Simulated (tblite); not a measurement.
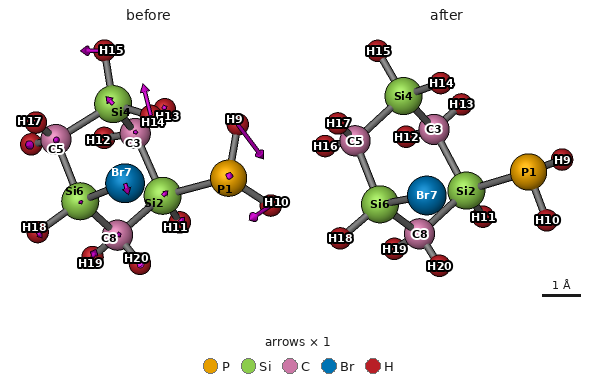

The structure of C3H12BrPSi3 before (left) and after (right) a relaxation, at one scale. The purple arrows give the displacements, at their true length.

Style: ball-and-stick. Shown at a tilt.

Computed with GFN2-xTB geometry optimisation, gas phase in tblite. 

**Summarise the run.**

The energy falls by 99.1 kJ/mol in 135 geometry steps. The atom that moves furthest after the best rigid fit is H9 (1.39 Å). Largest moves by element: H 1.39 Å, Br 0.34 Å, Si 0.30 Å, P 0.24 Å, C 0.17 Å. Among the contacts that change: P1–H10 1.467 → 1.386 Å, P1–H9 1.463 → 1.387 Å, Si2–C8 1.857 → 1.914 Å, Si6–C8 1.837 → 1.893 Å. Among the angles between lasting bonds that change: H9–P1–H10 109.5° → 92.3°, Si2–P1–H9 107.7° → 94.2°, Si2–P1–H10 106.3° → 95.1°. Among other motions, torsion angles change about P1–Si2 by about 60°, Si4–C5 by about 20°.

The GFN2-xTB geometry optimisation behind this (20 atoms in its input) took 3.2 s of wall time on one thread of Arm Neoverse N1, with a peak memory of 0.18 GiB. The host was shared with other jobs.
